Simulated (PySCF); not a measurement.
CH₅BrGe: geometry relaxation

- system: CH₅BrGe
- method: PBE0-D3(BJ)/def2-SVP geometry optimisation, gas phase (PySCF 2.14.0)

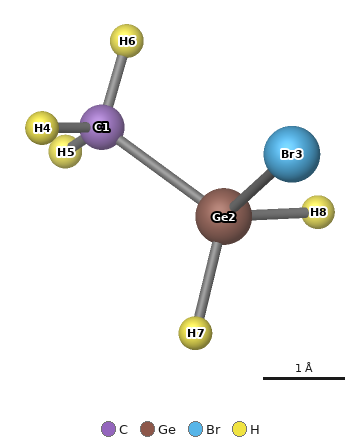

Fig. 1: The starting structure (ball-and-stick view, seen at a tilt; atoms are numbered from 1 in the order of the input). Sticks mark near contacts. Bond lengths as drawn: Br–Ge 2.27 Å, C–Ge 1.94 Å, C–H 1.08 to 1.12 Å and Ge–H 1.51 to 1.52 Å.

**The input**
```
{"job": {"xc": "PBE0", "basis": "def2-SVP", "d3": "d3bj", "grid": 1, "shake": 0.01, "kind": "geom"}, "charge": 0, "multiplicity": 1}
C     -1.047380     0.184780     0.053940
Ge     0.802910    -0.359390    -0.127600
Br     2.114760     1.337200     0.613780
H     -1.265740     0.440890     1.085260
H     -1.743470    -0.578640    -0.300050
H     -1.254250     1.109810    -0.545440
H      1.185040    -1.553440     0.722130
H      1.263260    -0.600340    -1.554490
```

The first line tells a small driver script what to run in PySCF; the rest is the geometry in Å.

Run on 1 CPU thread, shared host.

Launched with:
```bash
OMP_NUM_THREADS=1 python <driver script> task.json out
```

**What the program printed**
```
step   0  E = -4691.10675259  max force = 0.017074
step   1  E = -4691.10865953  max force = 0.005048
step   2  E = -4691.10898743  max force = 0.001608
step   3  E = -4691.10903962  max force = 0.001271
step   4  E = -4691.10905453  max force = 0.000973
step   5  E = -4691.10906423  max force = 0.000453
step   6  E = -4691.10906547  max force = 0.000553
step   7  E = -4691.10906595  max force = 0.000430
optimisation converged
```

**Trajectory as extended XYZ (Å, eV, eV/Å), 8 frames, from step=0 to step=7**
```
8
Properties=species:S:1:pos:R:3:forces:R:3 step=0 energy=-127651.51671
C    -1.0474    0.1848    0.0539   -0.1290   0.8780  -0.8334
Ge    0.8029   -0.3594   -0.1276   -0.3548  -0.1855  -0.1859
Br    2.1148    1.3372    0.6138    0.4812   0.6629   0.3067
H    -1.2657    0.4409    1.0853   -0.0861  -0.0475   0.5374
H    -1.7435   -0.5786   -0.3000   -0.1091  -0.3123   0.0146
H    -1.2543    1.1098   -0.5454    0.2996  -0.5544   0.2760
H     1.1850   -1.5534    0.7221   -0.0384  -0.3714   0.2722
H     1.2633   -0.6003   -1.5545   -0.0634  -0.0697  -0.3877
8
Properties=species:S:1:pos:R:3:forces:R:3 step=1 energy=-127651.56860
C    -0.8139    0.8062    0.3949    0.1059  -0.2596   0.2310
Ge    0.9632    0.0119    0.4385    0.0883   0.0363  -0.0494
Br    2.4155    1.6704    1.2124   -0.0794  -0.2022  -0.0852
H    -1.1002    1.1584    1.3975   -0.0011   0.0021  -0.0796
H    -1.5580    0.0779    0.0344    0.0455   0.0494   0.0162
H    -0.7692    1.6550   -0.2921   -0.0931   0.1950  -0.1016
H     1.1302   -1.1981    1.3876   -0.0720   0.1582  -0.0700
H     1.4297   -0.3529   -0.9898    0.0059   0.0207   0.1387
8
Properties=species:S:1:pos:R:3:forces:R:3 step=2 energy=-127651.57752
C    -0.8092    0.8143    0.4013    0.0827  -0.0033  -0.0127
Ge    0.9612    0.0132    0.4265    0.0089   0.0674  -0.0274
Br    2.4442    1.6271    1.1947    0.0010  -0.0512  -0.0317
H    -1.0895    1.1615    1.4049    0.0029   0.0078   0.0104
H    -1.5534    0.0856    0.0475   -0.0048   0.0031  -0.0023
H    -0.7893    1.6740   -0.2842   -0.0542  -0.0019   0.0325
H     1.1000   -1.1825    1.3800   -0.0420  -0.0120   0.0329
H     1.4331   -0.3643   -0.9874    0.0054  -0.0099  -0.0016
8
Properties=species:S:1:pos:R:3:forces:R:3 step=3 energy=-127651.57894
C    -0.8022    0.8283    0.4089    0.0069   0.0654  -0.0578
Ge    0.9583    0.0122    0.4133   -0.0078  -0.0032  -0.0026
Br    2.4821    1.5839    1.1679    0.0243   0.0313   0.0018
H    -1.0696    1.1691    1.4179    0.0101  -0.0046   0.0325
H    -1.5519    0.1015    0.0630   -0.0100  -0.0102   0.0041
H    -0.8058    1.6944   -0.2694   -0.0016  -0.0242   0.0274
H     1.0618   -1.1779    1.3777   -0.0134  -0.0341   0.0239
H     1.4243   -0.3828   -0.9958   -0.0084  -0.0203  -0.0292
8
Properties=species:S:1:pos:R:3:forces:R:3 step=4 energy=-127651.57935
C    -0.7975    0.8381    0.4138   -0.0200   0.0500  -0.0319
Ge    0.9557    0.0078    0.4063   -0.0007  -0.0208   0.0012
Br    2.4994    1.5664    1.1496    0.0082   0.0228   0.0031
H    -1.0531    1.1748    1.4278    0.0096  -0.0057   0.0159
H    -1.5535    0.1145    0.0739   -0.0051  -0.0022   0.0067
H    -0.8076    1.7069   -0.2601    0.0150  -0.0150   0.0137
H     1.0428   -1.1812    1.3763    0.0027  -0.0140   0.0045
H     1.4109   -0.3986   -1.0041   -0.0097  -0.0151  -0.0132
8
Properties=species:S:1:pos:R:3:forces:R:3 step=5 energy=-127651.57961
C    -0.7923    0.8502    0.4200   -0.0233   0.0005   0.0082
Ge    0.9511   -0.0011    0.3988   -0.0001  -0.0159  -0.0001
Br    2.5118    1.5493    1.1282   -0.0060   0.0021   0.0012
H    -1.0321    1.1836    1.4394    0.0056   0.0003  -0.0036
H    -1.5589    0.1340    0.0872   -0.0012   0.0096   0.0042
H    -0.8010    1.7210   -0.2498    0.0193   0.0048  -0.0042
H     1.0277   -1.1887    1.3735    0.0120   0.0047  -0.0090
H     1.3908   -0.4197   -1.0140   -0.0062  -0.0060   0.0033
8
Properties=species:S:1:pos:R:3:forces:R:3 step=6 energy=-127651.57964
C    -0.7886    0.8597    0.4253   -0.0123  -0.0284   0.0235
Ge    0.9460   -0.0104    0.3936   -0.0023  -0.0053  -0.0014
Br    2.5172    1.5351    1.1129   -0.0081  -0.0083   0.0004
H    -1.0157    1.1930    1.4478    0.0016   0.0067  -0.0106
H    -1.5664    0.1534    0.0973    0.0001   0.0137  -0.0004
H    -0.7890    1.7317   -0.2424    0.0131   0.0119  -0.0093
H     1.0208   -1.1969    1.3701    0.0101   0.0091  -0.0102
H     1.3729   -0.4368   -1.0211   -0.0021   0.0006   0.0081
8
Properties=species:S:1:pos:R:3:forces:R:3 step=7 energy=-127651.57965
C    -0.7885    0.8604    0.4259   -0.0055  -0.0221   0.0151
Ge    0.9448   -0.0124    0.3936   -0.0032  -0.0017  -0.0014
Br    2.5152    1.5338    1.1129   -0.0040  -0.0070   0.0000
H    -1.0147    1.1951    1.4479    0.0017   0.0083  -0.0061
H    -1.5687    0.1572    0.0978   -0.0011   0.0096  -0.0029
H    -0.7844    1.7322   -0.2424    0.0078   0.0071  -0.0037
H     1.0229   -1.1991    1.3690    0.0053   0.0046  -0.0049
H     1.3705   -0.4385   -1.0213   -0.0009   0.0012   0.0040
```

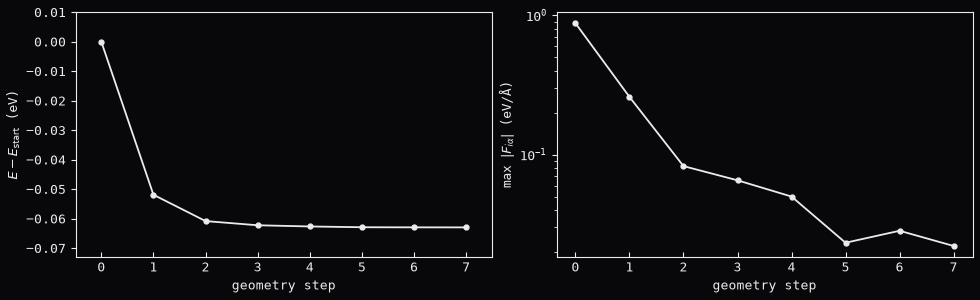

Fig. 2: Progress of the relaxation, step by step (steps are counted from 0).

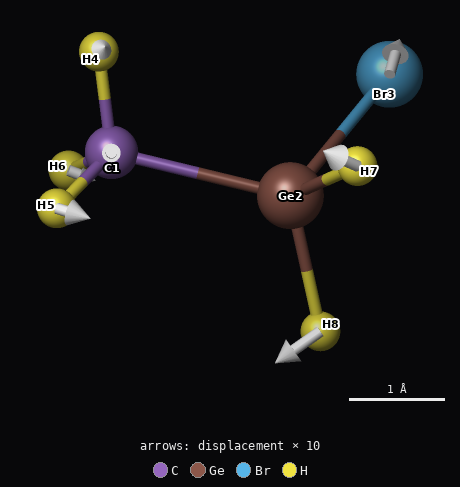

Fig. 3: The starting structure with the displacements as white arrows, magnified 10 times (ball-and-stick view, seen at a tilt). The two geometries are laid on each other by the best rigid fit. The atom that moves furthest after the best rigid fit is H8 (0.059 Å). Largest moves by element: H 0.059 Å, Br 0.057 Å, C 0.019 Å, Ge 0.007 Å. Among the contacts that change: Ge2–Br3 2.269 → 2.318 Å, Ge2–H7 1.515 → 1.538 Å, C1–H6 1.121 → 1.099 Å, Ge2–H8 1.519 → 1.538 Å. Among the angles that change: H4–C1–H6 106.0° → 109.0°, H5–C1–H6 106.6° → 109.2°, Ge2–C1–H5 112.5° → 109.9°. After 7 geometry steps the energy has fallen by 0.063 eV. The largest force component goes from 0.88 to 0.022 eV/Å. (Atoms are counted from 1 in the order of the input.)

**Summary**

| quantity | value |
| --- | --- |
| outcome | converged |
| total energy | −4691.109066 hartree |
| dipole moment | 2.43 D |
| point group | Cs |
| wall time | 34 s |
| peak memory | 0.42 GiB |

Hardware used: one thread of Arm Neoverse V2. The machine was shared with other jobs.
